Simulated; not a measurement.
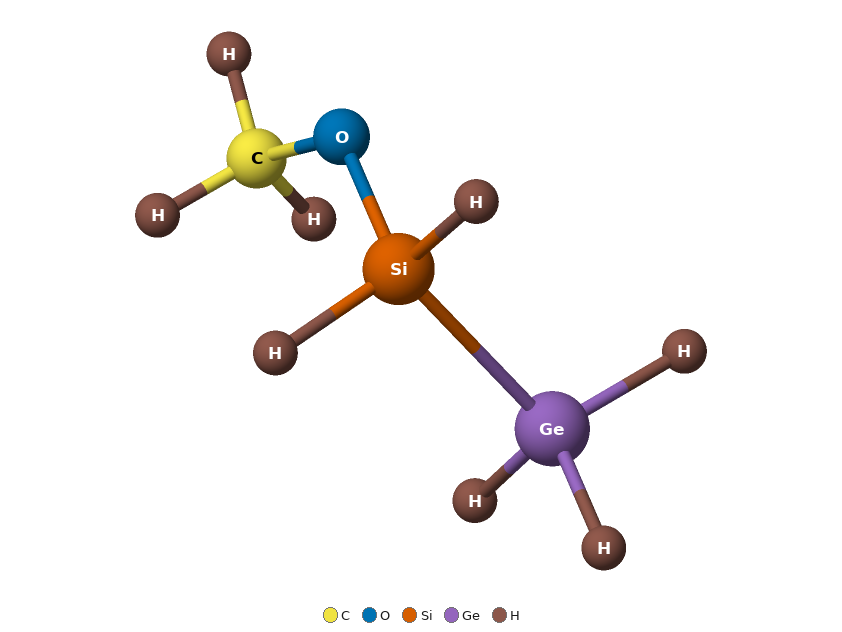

Sticks follow a distance rule. Harmonic vibrations computed with RKS PBE0-D4/def2-TZVP at a stationary point of the same level.

Question: Is this a minimum or a saddle point?

Answer: A minimum: no imaginary frequency, and the lowest mode lies at 55 cm⁻¹.

Question: How many vibrational modes are there, and where do they lie?

Answer: 30 modes: 55, 82, 89, 155, 232, 339, 348, 462, 580, 743, 772, 780, 862, 883, 894, 933, 1152, 1182, 1213, 1482, 1493, 1497, 2135, 2142, 2147, 2182, 2240, 3011, 3071, 3124 cm⁻¹.

Timing: a run of the PBE0-D4/def2-TZVP vibrational analysis behind this (12 atoms in its input) took 2.8 min of wall time on 4 threads of Arm Neoverse V1. The host was shared with other jobs. The program was a development build.
